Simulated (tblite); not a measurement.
# Geometry relaxation, with input and output: Ge26H34 (part 3 of 3)

Continued. System: Ge26H34. Method: GFN2-xTB geometry optimisation, gas phase (tblite 0.8.0). 

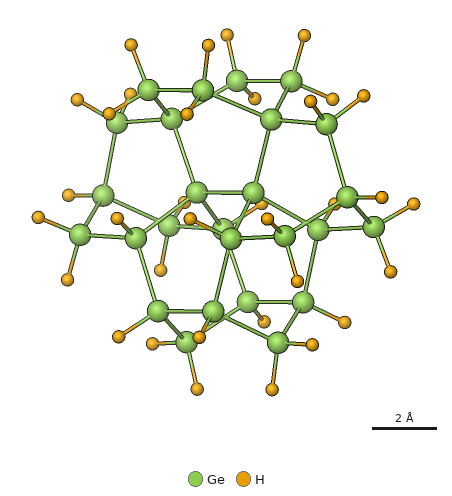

Figure 1. The geometry at step 35 of the log (ball-and-stick view, seen at a tilt).

## Trajectory as extended XYZ, continued
```
60
Properties=species:S:1:pos:R:3:forces:R:3 step=26 energy=-1846.05681
Ge    0.0029    0.2847   -5.4202   -0.0200   0.0040   0.0270
Ge   -1.9466   -0.8922   -2.1040    0.0210  -0.0370  -0.0300
Ge   -1.9794   -0.8007   -4.5425   -0.0150   0.0140   0.0280
Ge    0.0008   -4.3110   -2.0299   -0.0070   0.0030   0.0060
Ge    0.0013    0.2855    5.4193   -0.0160   0.0090  -0.0180
Ge   -0.0015    0.3975    1.2516    0.0140  -0.0300   0.0420
Ge   -0.0005    0.3964   -1.2511    0.0070  -0.0100  -0.0400
Ge   -1.9804   -0.8012    4.5421   -0.0160   0.0250  -0.0250
Ge   -1.9463   -0.8935    2.1044    0.0090  -0.0300   0.0180
Ge   -2.0042   -3.1868    1.2272    0.0280   0.0030   0.0150
Ge   -2.0033   -3.1863   -1.2298    0.0360   0.0080  -0.0070
Ge   -0.0013   -4.3124    2.0292   -0.0070   0.0220  -0.0010
Ge   -0.0001    2.7120   -2.1867   -0.0050  -0.0300  -0.0410
Ge    0.0020    2.5777   -4.6338    0.0020  -0.0020  -0.0040
Ge   -1.9696    3.7697    1.2064   -0.0060   0.0060   0.0530
Ge    0.0001    2.5792    4.6327   -0.0050  -0.0050   0.0180
Ge   -1.9687    3.7692   -1.2051   -0.0280   0.0140  -0.0620
Ge   -0.0006    2.7114    2.1866    0.0060  -0.0070   0.0300
Ge    1.9468   -0.8933   -2.1034   -0.0230  -0.0310  -0.0190
Ge    1.9815   -0.8009   -4.5415    0.0290  -0.0020   0.0350
Ge    1.9810   -0.8004    4.5424    0.0240   0.0180  -0.0370
Ge    1.9465   -0.8938    2.1047   -0.0300  -0.0240   0.0120
Ge    2.0021   -3.1880    1.2290   -0.0280   0.0130   0.0190
Ge    2.0033   -3.1873   -1.2271   -0.0300   0.0130  -0.0160
Ge    1.9697    3.7678    1.2052    0.0110   0.0040   0.0620
Ge    1.9683    3.7681   -1.2061    0.0380   0.0160  -0.0580
H     0.0028    0.2884   -6.9540    0.0010   0.0010  -0.0150
H    -3.2082   -0.1677   -1.5981   -0.0120   0.0000  -0.0170
H    -3.2526   -0.1777   -5.0944    0.0180   0.0050   0.0080
H    -2.0692   -2.2195   -5.0902    0.0080   0.0010  -0.0050
H    -0.0002   -4.3693   -3.5538    0.0020  -0.0030   0.0190
H    -0.0005   -5.7890   -1.6568    0.0000   0.0440  -0.0150
H     0.0006    0.2898    6.9539    0.0010   0.0010   0.0060
H    -3.2542   -0.1782    5.0933    0.0200   0.0030  -0.0090
H    -2.0688   -2.2188    5.0905    0.0060  -0.0090   0.0090
H    -3.2088   -0.1682    1.5983   -0.0020  -0.0060   0.0210
H    -3.2338   -3.9140    1.7999   -0.0030   0.0130  -0.0160
H    -3.2321   -3.9138   -1.8006   -0.0130   0.0080   0.0100
H    -0.0026   -4.3729    3.5530    0.0020  -0.0010  -0.0190
H    -0.0008   -5.7882    1.6546    0.0000   0.0250   0.0100
H    -1.1743    3.3912   -5.1583   -0.0080  -0.0100  -0.0050
H     1.1803    3.3902   -5.1559    0.0060  -0.0100  -0.0040
H    -2.1176    5.1920    1.7264   -0.0040   0.0070  -0.0070
H    -3.2364    3.1204    1.7432    0.0020  -0.0090  -0.0120
H    -1.1787    3.3914    5.1561   -0.0010  -0.0150   0.0010
H     1.1762    3.3928    5.1587    0.0060  -0.0100   0.0000
H    -2.1194    5.1918   -1.7268    0.0000  -0.0030   0.0120
H    -3.2370    3.1196   -1.7420    0.0170  -0.0060   0.0170
H     3.2080   -0.1683   -1.5951    0.0060  -0.0030  -0.0210
H     3.2554   -0.1787   -5.0912   -0.0130   0.0060   0.0050
H     2.0710   -2.2207   -5.0879   -0.0080   0.0080  -0.0050
H     3.2536   -0.1756    5.0919   -0.0120   0.0060  -0.0050
H     2.0715   -2.2178    5.0905   -0.0070  -0.0100   0.0110
H     3.2076   -0.1688    1.5960    0.0060  -0.0050   0.0220
H     3.2309   -3.9148    1.8019    0.0100   0.0080  -0.0140
H     3.2318   -3.9149   -1.7989    0.0120   0.0080   0.0120
H     2.1213    5.1887    1.7280   -0.0010   0.0100  -0.0100
H     3.2367    3.1187    1.7433   -0.0070  -0.0130  -0.0160
H     2.1203    5.1908   -1.7259   -0.0020   0.0020   0.0100
H     3.2378    3.1203   -1.7424   -0.0180  -0.0080   0.0170
60
Properties=species:S:1:pos:R:3:forces:R:3 step=35 energy=-1846.06305
Ge    0.0022    0.2835   -5.4242   -0.0040  -0.0130  -0.0040
Ge   -1.9398   -0.8996   -2.1123    0.0130   0.0030  -0.0060
Ge   -1.9758   -0.8011   -4.5465   -0.0050  -0.0010   0.0040
Ge   -0.0001   -4.3096   -2.0305    0.0000  -0.0090  -0.0090
Ge    0.0003    0.2847    5.4236   -0.0040  -0.0170   0.0100
Ge   -0.0006    0.4006    1.2563   -0.0020   0.0010   0.0180
Ge   -0.0001    0.4007   -1.2564    0.0010   0.0050  -0.0160
Ge   -1.9770   -0.8018    4.5459   -0.0050   0.0060   0.0020
Ge   -1.9403   -0.9005    2.1125    0.0130   0.0080  -0.0010
Ge   -1.9954   -3.1851    1.2265   -0.0070   0.0040   0.0080
Ge   -1.9947   -3.1850   -1.2277   -0.0040   0.0090  -0.0050
Ge   -0.0013   -4.3108    2.0300   -0.0030  -0.0050   0.0090
Ge    0.0004    2.7140   -2.2084   -0.0010  -0.0010   0.0130
Ge    0.0018    2.5775   -4.6550    0.0010   0.0000  -0.0060
Ge   -1.9635    3.7700    1.2087   -0.0110   0.0040   0.0180
Ge   -0.0005    2.5785    4.6547   -0.0010  -0.0020   0.0100
Ge   -1.9633    3.7698   -1.2083   -0.0200   0.0060  -0.0160
Ge    0.0004    2.7133    2.2090   -0.0010   0.0080  -0.0250
Ge    1.9401   -0.9002   -2.1104   -0.0140   0.0040  -0.0050
Ge    1.9782   -0.8017   -4.5442    0.0120  -0.0050   0.0000
Ge    1.9774   -0.8006    4.5457    0.0080   0.0030  -0.0020
Ge    1.9393   -0.8998    2.1120   -0.0140   0.0030   0.0030
Ge    1.9933   -3.1854    1.2282    0.0080   0.0070   0.0070
Ge    1.9943   -3.1855   -1.2259    0.0060   0.0070  -0.0070
Ge    1.9647    3.7690    1.2084    0.0110   0.0020   0.0190
Ge    1.9641    3.7694   -1.2086    0.0220   0.0060  -0.0160
H     0.0025    0.2840   -6.9586    0.0000  -0.0020  -0.0010
H    -3.2115   -0.1818   -1.6232   -0.0040   0.0000  -0.0020
H    -3.2436   -0.1659   -5.0922    0.0000   0.0000   0.0060
H    -2.0652   -2.2147   -5.1072   -0.0020   0.0060  -0.0030
H     0.0001   -4.3663   -3.5513    0.0000   0.0090  -0.0130
H    -0.0005   -5.7854   -1.6661    0.0000   0.0020   0.0090
H     0.0006    0.2854    6.9584    0.0000  -0.0020  -0.0030
H    -3.2452   -0.1668    5.0917    0.0020  -0.0010  -0.0070
H    -2.0655   -2.2145    5.1079   -0.0020   0.0010   0.0040
H    -3.2116   -0.1817    1.6233   -0.0030  -0.0010   0.0030
H    -3.2309   -3.9057    1.7893   -0.0080   0.0000  -0.0100
H    -3.2295   -3.9057   -1.7907   -0.0120  -0.0020   0.0080
H    -0.0019   -4.3691    3.5508    0.0000   0.0090   0.0130
H    -0.0015   -5.7857    1.6632    0.0000  -0.0010  -0.0080
H    -1.1764    3.3851   -5.1833   -0.0050   0.0000  -0.0010
H     1.1821    3.3837   -5.1810    0.0040   0.0000  -0.0010
H    -2.1295    5.1971    1.7167    0.0000  -0.0220   0.0010
H    -3.2343    3.1126    1.7305    0.0120   0.0050  -0.0070
H    -1.1805    3.3845    5.1813   -0.0050   0.0010   0.0010
H     1.1778    3.3859    5.1825    0.0070   0.0020   0.0020
H    -2.1304    5.1967   -1.7167    0.0000  -0.0230  -0.0010
H    -3.2342    3.1111   -1.7295    0.0160   0.0070   0.0070
H     3.2114   -0.1821   -1.6209    0.0050   0.0000  -0.0010
H     3.2468   -0.1673   -5.0899   -0.0020   0.0000   0.0070
H     2.0676   -2.2154   -5.1052    0.0010   0.0080  -0.0020
H     3.2453   -0.1644    5.0902   -0.0010   0.0000  -0.0070
H     2.0681   -2.2131    5.1079    0.0010   0.0020   0.0030
H     3.2108   -0.1828    1.6216    0.0050   0.0000   0.0020
H     3.2281   -3.9067    1.7914    0.0100  -0.0010  -0.0090
H     3.2291   -3.9065   -1.7888    0.0110  -0.0010   0.0080
H     2.1317    5.1956    1.7175    0.0020  -0.0230   0.0010
H     3.2342    3.1086    1.7299   -0.0120   0.0080  -0.0060
H     2.1309    5.1967   -1.7161    0.0000  -0.0230  -0.0010
H     3.2352    3.1110   -1.7300   -0.0160   0.0080   0.0070
60
Properties=species:S:1:pos:R:3:forces:R:3 step=38 energy=-1846.06375
Ge    0.0021    0.2817   -5.4252   -0.0030  -0.0080  -0.0020
Ge   -1.9366   -0.9001   -2.1138   -0.0030   0.0040  -0.0040
Ge   -1.9762   -0.8005   -4.5475   -0.0060  -0.0120   0.0030
Ge    0.0001   -4.3096   -2.0328   -0.0030  -0.0020  -0.0060
Ge    0.0002    0.2825    5.4253    0.0000  -0.0070   0.0030
Ge   -0.0010    0.4032    1.2580    0.0060   0.0010  -0.0050
Ge   -0.0001    0.4035   -1.2577   -0.0010   0.0020   0.0040
Ge   -1.9772   -0.8008    4.5476   -0.0050  -0.0130  -0.0080
Ge   -1.9369   -0.9004    2.1135   -0.0110   0.0000   0.0060
Ge   -1.9951   -3.1851    1.2264   -0.0020   0.0090   0.0130
Ge   -1.9945   -3.1845   -1.2273   -0.0010   0.0030  -0.0130
Ge   -0.0014   -4.3104    2.0325    0.0000  -0.0060   0.0060
Ge    0.0006    2.7150   -2.2112   -0.0020   0.0090   0.0070
Ge    0.0018    2.5764   -4.6590   -0.0010   0.0030   0.0000
Ge   -1.9630    3.7695    1.2095    0.0020  -0.0040  -0.0110
Ge   -0.0007    2.5771    4.6590    0.0020   0.0040  -0.0030
Ge   -1.9634    3.7693   -1.2089    0.0040  -0.0050   0.0080
Ge    0.0004    2.7147    2.2110    0.0000   0.0090  -0.0020
Ge    1.9368   -0.9006   -2.1119    0.0070   0.0040  -0.0040
Ge    1.9788   -0.8013   -4.5457    0.0050  -0.0080   0.0080
Ge    1.9779   -0.7997    4.5470    0.0030  -0.0110  -0.0060
Ge    1.9362   -0.9005    2.1135    0.0030   0.0070   0.0010
Ge    1.9932   -3.1853    1.2278    0.0000   0.0060   0.0130
Ge    1.9940   -3.1854   -1.2257    0.0000   0.0080  -0.0130
Ge    1.9644    3.7684    1.2093   -0.0040  -0.0030  -0.0100
Ge    1.9644    3.7690   -1.2091   -0.0060  -0.0050   0.0100
H     0.0024    0.2825   -6.9587    0.0000  -0.0010  -0.0110
H    -3.2113   -0.1845   -1.6285    0.0000   0.0010   0.0010
H    -3.2442   -0.1630   -5.0910    0.0050  -0.0040   0.0050
H    -2.0648   -2.2140   -5.1102   -0.0050   0.0150  -0.0010
H     0.0002   -4.3633   -3.5548    0.0010   0.0020   0.0010
H    -0.0006   -5.7844   -1.6646    0.0000  -0.0010  -0.0010
H     0.0004    0.2838    6.9586    0.0000  -0.0020   0.0130
H    -3.2456   -0.1640    5.0903    0.0030  -0.0030  -0.0040
H    -2.0651   -2.2142    5.1109   -0.0050   0.0140   0.0000
H    -3.2118   -0.1843    1.6283    0.0030   0.0000   0.0000
H    -3.2332   -3.9044    1.7855   -0.0050   0.0010  -0.0070
H    -3.2321   -3.9045   -1.7871   -0.0040   0.0020   0.0080
H    -0.0019   -4.3662    3.5543    0.0000   0.0020  -0.0010
H    -0.0015   -5.7850    1.6618    0.0000   0.0030   0.0030
H    -1.1772    3.3839   -5.1869    0.0010  -0.0010   0.0000
H     1.1828    3.3825   -5.1845    0.0010   0.0010  -0.0010
H    -2.1322    5.1943    1.7168    0.0010   0.0010   0.0070
H    -3.2329    3.1127    1.7283   -0.0060  -0.0080   0.0020
H    -1.1815    3.3833    5.1849    0.0000   0.0000   0.0000
H     1.1788    3.3848    5.1859   -0.0020  -0.0010   0.0000
H    -2.1330    5.1939   -1.7169    0.0000   0.0000  -0.0070
H    -3.2328    3.1110   -1.7276   -0.0050  -0.0070  -0.0020
H     3.2115   -0.1846   -1.6260   -0.0030  -0.0010   0.0000
H     3.2471   -0.1647   -5.0885   -0.0010  -0.0020   0.0040
H     2.0672   -2.2143   -5.1082    0.0050   0.0080  -0.0030
H     3.2457   -0.1616    5.0889    0.0000  -0.0010  -0.0030
H     2.0676   -2.2124    5.1107    0.0050   0.0110   0.0020
H     3.2109   -0.1853    1.6267   -0.0030   0.0000   0.0010
H     3.2303   -3.9052    1.7875    0.0070   0.0000  -0.0060
H     3.2315   -3.9050   -1.7851    0.0080   0.0000   0.0060
H     2.1344    5.1930    1.7175    0.0010  -0.0020   0.0070
H     3.2329    3.1085    1.7277    0.0070  -0.0060   0.0030
H     2.1335    5.1939   -1.7163    0.0010   0.0000  -0.0070
H     3.2335    3.1109   -1.7280    0.0080  -0.0070  -0.0030
```

## Key numbers

```json
{"quantity": "outcome", "value": "converged"}
{"quantity": "total energy", "value": "−1846.0637 eV"}
{"quantity": "HOMO", "value": "−9.95 eV"}
{"quantity": "LUMO", "value": "−6.78 eV"}
{"quantity": "point group", "value": "C2v"}
{"quantity": "dipole moment", "value": "0.40 D"}
{"quantity": "wall time", "value": "16 s (CPU time 24 s)"}
{"quantity": "peak memory", "value": "0.17 GiB"}
```

Hardware: 4 threads of Arm Neoverse N1. The host was shared with other jobs.
